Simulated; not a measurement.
## How many bands does the GW gap of AlN (honeycomb monolayer) need?

Aim: see how the G0W0 gap of AlN (honeycomb monolayer) on PBEsol moves with empty bands and screening cutoff, and what each rung costs.

Calculated with an electronic-structure code; G0W0 on PBEsol, plane waves, PAW; PAW set soft_1.

## Step 1: The starting structure

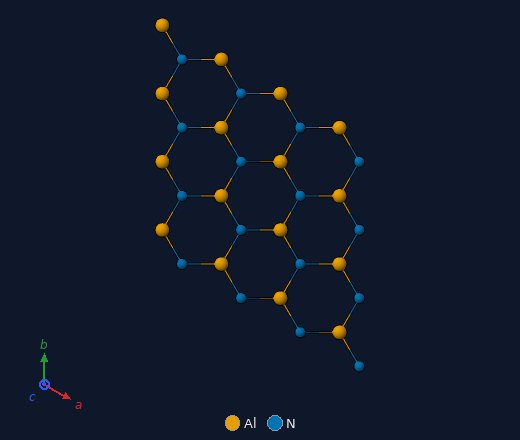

The cell as given, from above (aluminium orange, nitrogen blue). 4×4×1 cells are drawn.

The cell holds 2 atoms: 1 Al and 1 N. Its edges and angles: a = 3.110 Å, b = 3.110 Å, c = 23.200 Å, α = 90.0°, β = 90.0°, γ = 120.0°. Vacuum lies along c.

As a file:

```
Al N
1.0
     3.10953    0.00000    0.00000
    -1.55476    2.69293    0.00000
     0.00000    0.00000   23.20000
Al N
1 1
Direct
  0.33333 0.66667 0.50000
  0.66667 0.33333 0.50000
```

The structure was relaxed with PBEsol-D3(BJ). The runs that relaxed it are not among those shown. The Coulomb interaction is cut off across the vacuum.

## Step 2: 115 empty bands, screening to 41 eV

G0W0 replaces the xc potential by the self-energy, built once from these orbitals. Only a window of levels is corrected, while the sums run over the empty bands that the input names. This step takes PAW set soft_1 files.

The input, input.yaml:

```yaml
crystal:
  lattice:
    - [3.1095289585, 0.0, 0.0]
    - [-1.5547644792, 2.6929310718, 0.0]
    - [0.0, 0.0, 23.2]
  atoms:
    - { symbol: Al, position: [0.3333333333, 0.6666666667, 0.5] }
    - { symbol: "N", position: [0.6666666667, 0.3333333333, 0.5] }
  periodic: [true, true, false]
kpoints:
  mp_grid: { grid: [6, 6, 1] }
hamiltonian:
  xc: pbesol
  pseudopotentials: { kind: paw, paw: { folder: soft_1 }, xc_functional: pbe }
scf:
  occupations: { method: fixed }
gw:
  n_empty_bands: 115
  ecut_chi: 41
  qp_bands: [v2, c2]
  qp_kpoints: band_edges
  screening: { model: contour_deformation }
```

Launch:

```bash
> dft run input.yaml --threads 8 --pin off --max-ram 17510MiB --backend cpu --events-out ev --progress --plain --runs-dir out
```

Numbers of over 12 decimals in the logs are rounded to 6 here.

Log:

```text
Engine: dft, aarch64-unknown-linux-gnu
Pseudopotentials: kind: paw
Pseudopotential: Al, paw, valence charge 3, recommended cutoff 420 eV (normal), soft_1/Al.paw
Pseudopotential: N, paw, valence charge 5, recommended cutoff 420 eV (normal), soft_1/N.paw
Functional definition: PBEsol
  exchange = pbesol_x
  correlation = pbesol_c
Crystal: 2 atoms, lattice volume = 194.271 Å³
Basis set: ecut = 420 eV, 3761 PW (Γ)
Bands: 8, of which v1, the nominal top of the filled ones, is band 4 counted from 1 (3 counted from 0)
Symmetry: 12 space group operations
Space group: P-6m2 (ITA 187), of the structure as read, at distance tolerance 5.8e-5 Å
k-points: 7 of 36 (time reversal used)
Non-local potential: Al, projectors of the file, l = 0: 2, l = 1: 2, l = 2: 1
Non-local potential: N, projectors of the file, l = 0: 2, l = 1: 2, l = 2: 1
PAW form: soft (Blöchl's): semilocal exchange-correlation on the pseudo side does not see the compensation charge
PAW frozen core: Al, regenerated for the run's functional, and the local potential with it (the file was generated under x = pbe(κ = 0.804, μ = 0.219515), c = pbe(β = 0.066725))
PAW frozen core: N, regenerated for the run's functional, and the local potential with it (the file was generated under x = pbe(κ = 0.804, μ = 0.219515), c = pbe(β = 0.066725))
PAW one-centre angular grid: Al, 110 points (default); XC on 64 Gauss nodes
PAW one-centre angular grid: N, 110 points (default); XC on 64 Gauss nodes
Initial density: superposition of atomic densities (neutral atoms: chi_scale 0, normalization atom)
Initial wavefunctions: pseudopotential atomic-orbital guess
Functional: x = pbesol(κ = 0.804, μ = 0.123457), c = pbesol(β = 0.046)
SCF iter   1: F=—  HF=-908.532734 eV  |F-HF|=—  |Δ(HF+E_count)|=         —  Δρ=6.67e-2  dr2=1.21e1  ethr=3.10e-3  ⟨swp⟩=6.4  Hψ=462  notcnv=0  defer=14
preconditioner: auto → none  [insulator: Δε(μ)=6.087 eV  Ē_g=15.234 eV  n_scr=10 (ndim 8)  ℏωp=7.5 eV  f_vac=0.744  ε∞_Penn≈1.2]
SCF iter   2: F=—  HF=-905.680382 eV  |F-HF|=—  |Δ(HF+E_count)|=    2.85e0  Δρ=4.67e-2  dr2=3.24e0  ethr=3.10e-3  ⟨swp⟩=5.4  Hψ=250  notcnv=0  defer=14
SCF iter   3: F=—  HF=-904.813640 eV  |F-HF|=—  |Δ(HF+E_count)|=   8.67e-1  Δρ=1.04e-2  dr2=1.55e-1  ethr=3.10e-3  ⟨swp⟩=3.9  Hψ=172  notcnv=0  defer=13
SCF iter   4: F=—  HF=-904.771894 eV  |F-HF|=—  |Δ(HF+E_count)|=   4.17e-2  Δρ=2.51e-3  dr2=2.08e-2  ethr=1.93e-3  ⟨swp⟩=3.3  Hψ=121  notcnv=0  defer=13
SCF iter   5: F=—  HF=-904.765912 eV  |F-HF|=—  |Δ(HF+E_count)|=   5.98e-3  Δρ=8.78e-4  dr2=2.47e-3  ethr=2.60e-4  ⟨swp⟩=2.7  Hψ=120  notcnv=0  defer=14
SCF iter   6: F=—  HF=-904.765128 eV  |F-HF|=—  |Δ(HF+E_count)|=   7.83e-4  Δρ=1.12e-4  dr2=4.22e-5  ethr=3.09e-5  ⟨swp⟩=2.9  Hψ=99  notcnv=0  defer=14
SCF iter   7: F=—  HF=-904.765120 eV  |F-HF|=—  |Δ(HF+E_count)|=   8.27e-6  Δρ=3.04e-5  dr2=2.89e-6  ethr=5.28e-7  ⟨swp⟩=2.4  Hψ=88  notcnv=0  defer=14
SCF iter   8: F=-904.765119 eV  HF=-904.765119 eV  |F-HF|=3.62e-8  |Δ(HF+E_count)|=   4.67e-7  Δρ=8.44e-6  dr2=8.20e-8  ethr=1.25e-9  ⟨swp⟩=9.9  Hψ=542  notcnv=0
SCF 1 converged in 8 iterations: F = -904.765119 eV  dr2 = 8.20e-8
  greatest PAW one-centre occupation: 0.790 electrons in one spin orbital (limit 2), on the N atom at site 1 (counted from 0), in its partial waves of l = 0
NSCF: frozen V_eff on 7 k-points
G₀W₀ screening: q 1/7
[... further progress lines ...]
SCF converged after 8 iterations
Free energy (F): -904.765119 eV
Harris-Foulkes:  -904.765119 eV  (|F-HF|=3.62e-8)
Internal energy: -904.765119 eV  (E = F + TS)
E sigma→0 (E₀):  -904.765119 eV
Fermi energy:    -5.416839 eV
--- Per-component energies (eV) ---
  E_band       = -81.054289
  E_kinetic    = 153.033573
  E_local      = -3835.050319  (includes V_loc(G=0)·N_el)
  E_nonlocal   = 45.559623
  E_hartree    = 1841.874975
  E_xc         = -96.240043
  E_vxc        = -104.085710  (∫ρ·V_xc dr)
  E_paw        = -580.516592  (= ΣΔE_a)
  E_vpaw       = -24.264734  (= ΣTr[D̂ρ^β])
  E_aug_tail   = 0.000851  (compensation charges beyond the density's cutoff)
  E_ewald      = 1566.525575
  E_core_change = 0.047238  (= ΣΔE_core)
  E_smearing   = -0.000000  (= −TS)
  E_closure    = 0.000000  (closes the sum)
  Σ components = -904.765119   (vs F -904.765119, Δ=0.00e0)
--- Band table (eV; the first three rows and the last of 7) ---
  k-point 0: bands = ["-19.0799", "-7.7196", "-6.1044", "-6.1044", "-2.4249", "-0.3912 (-0.3985°)", "0.1953", "0.7036"]
  k-point 1: bands = ["-18.7836", "-7.3823", "-7.3421", "-6.3092", "-1.5615", "0.0330 (0.0297°)", "0.8195", "1.1787"]
  k-point 2: bands = ["-18.0814", "-9.3619", "-6.6782", "-6.3856", "-0.0090", "0.4416 (0.4417°)", "2.3390", "2.4789"]
  k-point 6: bands = ["-17.4457", "-9.2433", "-9.0747", "-5.4168", "0.6536", "2.7731", "2.8612", "3.7457"]
  ° read free of the cell's end (the report's vacuum.weakly_bound_levels)
--- G₀W₀: contour deformation, 5 samples at zero and on the imaginary axis and 3 off it, 36 q-points, 115 empty bands' worth ---
  eigenvalues of the whole cell's RPA ε∞ on this k-mesh (on a slab, of 1 + 4πα/V) = 1.1056, 1.4745, 1.4745; static W/v taken at q = 0 is 0.790372
  gw.qp_kpoints: band_edges: 7 of 7 stored k-points solved, in 1 pass; an edge of the gap read off the rows below is read off those points alone
    ik  band        ε_KS         Σx   Σc(E_QP)       V_xc       Z   E_QP_lin       E_QP  E_QP is
     0     3     -6.1044   -22.1606     3.4058   -17.7751  0.7766    -7.1008    -7.0841  root
     0     4     -6.1044   -22.1606     3.4058   -17.7751  0.7766    -7.1008    -7.0841  root
     0     5     -2.4249    -4.3997    -2.3015    -7.7542  0.8540    -1.3580    -1.3718  root
     0     6     -0.3912    -1.6671    -1.0292    -3.2706  0.9074     0.1863     0.1831  root
     1     3     -7.3421   -17.2776     3.0165   -12.8036  0.7613    -8.8560    -8.7996  root
     1     4     -6.3092   -22.0968     3.4396   -17.6371  0.7747    -7.3481    -7.3293  root
     1     5     -1.5615    -4.2195    -2.1813    -7.4821  0.8519    -0.4645    -0.4802  root
     1     6      0.0330    -2.3133    -1.2738    -4.3421  0.8891     0.7949     0.7880  root
     2     3     -6.6782   -22.0203     3.5113   -17.4215  0.7713    -7.7882    -7.7657  root
     2     4     -6.3856   -18.0629     2.8557   -13.8970  0.7715    -7.7328    -7.6958  root
     2     5     -0.0090    -4.1059    -2.5668    -7.9042  0.8389     1.2480     1.2224  root
     2     6      0.4416    -4.5820    -2.4701    -8.4128  0.8295     1.8357     1.8022  root
     3     3     -6.8462   -21.9963     3.5455   -17.3355  0.7698    -7.9857    -7.9615  root
     3     4     -5.7163   -19.1126     2.8641   -15.0798  0.7751    -6.9111    -6.8850  root
     3     5     -0.0893    -3.7489    -2.8445    -7.9105  0.8332     1.2565     1.2277  root
     3     6      0.7763    -5.2604    -3.2180   -10.0441  0.8246     2.3873     2.3419  root
     4     3     -6.9344   -21.6739     3.5030   -17.0528  0.7689    -8.0775    -8.0526  root
     4     4     -6.6657   -17.7631     2.8865   -13.5163  0.7690    -8.0682    -8.0259  root
     4     5     -0.3190    -3.7844    -2.3033    -7.2123  0.8457     0.8258     0.8056  root
     4     6      0.5249    -4.1188    -2.0884    -7.4279  0.8422     1.7722     1.7456  root
     5     3     -7.6625   -21.2621     3.6069   -16.4484  0.7607    -8.9023    -8.8693  root
     5     4     -5.7621   -18.9325     2.8357   -14.9155  0.7754    -6.9702    -6.9433  root
     5     5      0.3317    -4.1873    -2.8648    -8.4283  0.8259     1.7416     1.7079  root
     5     6      1.4278    -4.5333    -2.9412    -8.8606  0.8166     2.8581     2.8139  root
     6     3     -9.0747   -20.3523     3.9209   -15.1012  0.7381   -10.4621   -10.4049  root
     6     4     -5.4168   -19.5313     2.8476   -15.5872  0.7767    -6.5352    -6.5134  root
     6     5      0.6536    -3.9536    -3.1744    -8.5061  0.8175     2.0673     2.0316  root
     6     6      2.7731    -5.2222    -3.5781   -10.3007  0.7696     4.3618     4.2736  root
```

The job ended after 6.1 s (8 threads of Arm Neoverse V1, shared host; peak memory 1 GiB; 40 s of CPU time).

Numbers from this step:

| Property | Result |
| --- | --- |
| bands summed | 119 |
| plane waves in the screening matrix | 127 |
| q-points in the mesh | 36 |
| G0W0 gap on the mesh | 5.142 eV |
| k of the valence top | 0.3333, 0.3333, 0 |
| k of the conduction bottom | 0, 0, 0 |
| starting gap on the mesh | 2.992 eV |
| Z at the valence top | 0.7767 |
| Z at the conduction bottom | 0.8540 |
| least direct G0W0 gap on the computed points | 5.712 eV |

The gap on the mesh goes from 2.99 eV to 5.14 eV, a correction of +2.15 eV. Between the two edge states, bare exchange in place of the xc potential would open the gap by 7.30 eV, and correlation takes back 5.15 eV.

## Step 3: 286 empty bands, screening to 75 eV

Bands and screening cutoff are moved together, since each hides the error of the other.

input.yaml, as its differences from that of step 2:

```diff
@@ -16,5 +16,6 @@
   occupations: { method: fixed }
+  convergence: { dr2_threshold: 1.0e-10 }
 gw:
-  n_empty_bands: 115
-  ecut_chi: 41
+  n_empty_bands: 286
+  ecut_chi: 75.0
   qp_bands: [v2, c2]
```

Log:

```text
[...]
Crystal: 2 atoms, lattice volume = 194.271 Å³
Basis set: ecut = 420 eV, 3761 PW (Γ)
Bands: 8, of which v1, the nominal top of the filled ones, is band 4 counted from 1 (3 counted from 0)
[... 1 set-up line as in the run before ...]
[...]
k-points: 7 of 36 (time reversal used)
[...]
SCF iter   1: F=—  HF=-908.532734 eV  |F-HF|=—  |Δ(HF+E_count)|=         —  Δρ=6.67e-2  dr2=1.21e1  ethr=3.10e-3  ⟨swp⟩=6.4  Hψ=462  notcnv=0  defer=14
[...]
SCF iter  10: F=-904.765119 eV  HF=-904.765119 eV  |F-HF|=3.13e-11  |Δ(HF+E_count)|=  2.14e-10  Δρ=1.81e-7  dr2=5.86e-11  ethr=1.25e-12  ⟨swp⟩=9.3  Hψ=454  notcnv=0
SCF 1 converged in 10 iterations: F = -904.765119 eV  dr2 = 5.86e-11
[...]
NSCF: frozen V_eff on 7 k-points
G₀W₀ screening: q 1/7
[... further progress lines ...]
SCF converged after 10 iterations
Free energy (F): -904.765119 eV
[...]
Internal energy: -904.765119 eV  (E = F + TS)
E sigma→0 (E₀):  -904.765119 eV
Fermi energy:    -5.416814 eV
[...]
--- Band table (eV; the first three rows and the last of 7) ---
[...]
° read free of the cell's end (the report's vacuum.weakly_bound_levels)
[...]
0     3     -6.1047   -22.1607     3.1236   -17.7751  0.7711    -7.3945    -7.3667  root
     0     4     -6.1047   -22.1607     3.1236   -17.7751  0.7711    -7.3945    -7.3667  root
     0     5     -2.4249    -4.3997    -2.3096    -7.7543  0.8515    -1.3667    -1.3798  root
     0     6     -0.3914    -1.6664    -1.0737    -3.2698  0.9068     0.1408     0.1382  root
     1     3     -7.3421   -17.2776     2.8585   -12.8037  0.7566    -9.0284    -8.9575  root
     1     4     -6.3095   -22.0969     3.1627   -17.6370  0.7695    -7.6370    -7.6066  root
     1     5     -1.5615    -4.2195    -2.2229    -7.4821  0.8500    -0.5079    -0.5218  root
     1     6      0.0328    -2.3125    -1.3397    -4.3410  0.8881     0.7271     0.7216  root
[...]
6     3     -9.0750   -20.3524     3.7107   -15.1012  0.7373   -10.6940   -10.6155  root
     6     4     -5.4168   -19.5313     2.6030   -15.5873  0.7691    -6.7912    -6.7579  root
     6     5      0.6535    -3.9536    -3.2974    -8.5062  0.8161     1.9369     1.9087  root
     6     6      2.7730    -5.2223    -3.7289   -10.3009  0.7669     4.1898     4.1227  root
```

Elapsed: 27 s, on 8 threads; peak memory 2.7 GiB.

This step gave:

```yaml
bands_summed: 290
plane_waves_in_the_screening_matrix: 273
q_points_in_the_mesh: 36
g0w0_gap_on_the_mesh: 5.378 eV
k_of_the_valence_top: 0.3333, 0.3333, 0
k_of_the_conduction_bottom: 0, 0, 0
starting_gap_on_the_mesh: 2.992 eV
z_at_the_valence_top: 0.7691
z_at_the_conduction_bottom: 0.8515
least_direct_g0w0_gap_on_the_computed_points: 5.987 eV
```

Against the run with 6×6×1 mesh, 115 empty bands, screening to 41 eV, PAW set soft_1 files, the gap moves by +0.24 eV.

## Step 4: Side by side

Times are wall times on 8 threads of Arm Neoverse V1, shared host, good to a factor of about two.

```csv
mesh,files,frequency,bands summed,cutoff (eV),start (eV),G0W0 (eV),time,host memory (GiB)
6×6×1,PAW set soft_1,contour deformation,119,41,2.992,5.142,6.1 s,1.0
6×6×1,PAW set soft_1,contour deformation,290,75,2.992,5.378,27 s,2.7
```

The parts of the quasiparticle energy at the two band edges (eV; QP = start + Σx + Σc − Vxc):

```csv
run,edge,start,Σx,Σc,Vxc,Z,QP
119 bands,valence top,-5.42,-19.53,2.85,-15.59,0.78,-6.51
119 bands,conduction bottom,-2.42,-4.40,-2.30,-7.75,0.85,-1.37
290 bands,valence top,-5.42,-19.53,2.60,-15.59,0.77,-6.76
290 bands,conduction bottom,-2.42,-4.40,-2.31,-7.75,0.85,-1.38
```

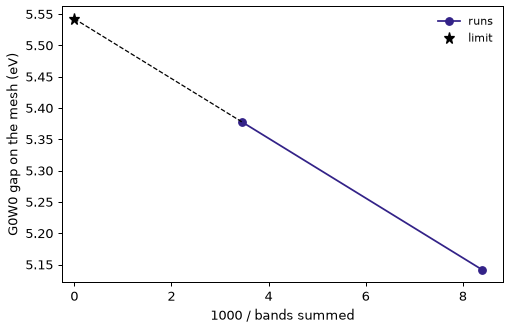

The gap against one over the number of bands; the dashed line carries the two highest rungs to the limit.

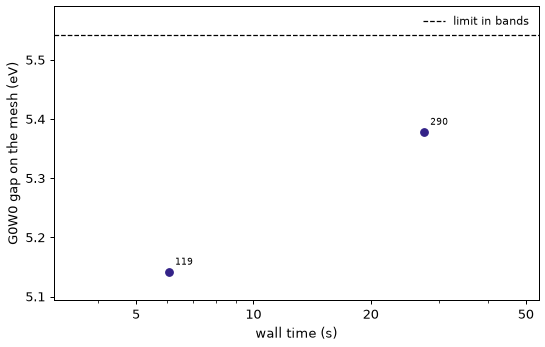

Result against wall time.

## Step 5: What came out

| Item | Value |
| --- | --- |
| 119 bands, 41 eV | 5.142 eV |
| 290 bands, 75 eV | 5.378 eV |
| estimated limit in bands and cutoff | 5.54 eV |
| mesh and start | 6×6×1, PBEsol |

In words: A line in one over the bands through the two rungs gives 5.54 eV, +0.16 eV from the top rung; with two points alone it is an unchecked estimate. The rungs stand 0.40 eV (119 bands) and 0.16 eV (290 bands) from it. From 119 to 290 bands the gap moves by +0.24 eV while the time grows 4.5-fold. Σc changes by −0.24 eV at the valence top and −0.01 eV at the conduction bottom, so the valence edge carries most of the change. The mesh in the plane is coarse for a sheet; gap and any exciton binding can still move on denser ones.

[Paths, hosts, dates, memory and timing lines, banners, echoed tables and standing remarks are left out of the program output.]

[Logs are printed without paths, hosts, clocks, repeated set-up lines and the standing remarks that a program may print on its own settings, such as how far it seeks lower states.]

[Runs of the session that timed out or met a known fault of the program may be left out.]

[Cells called generated may have been cut or substituted from an entry of the Crystallography Open Database or the Materials Project.]

[Hosts, paths, dates, database ids (printed as entryN), source tags and the programs' standing remarks are cut or masked in the printed files.]
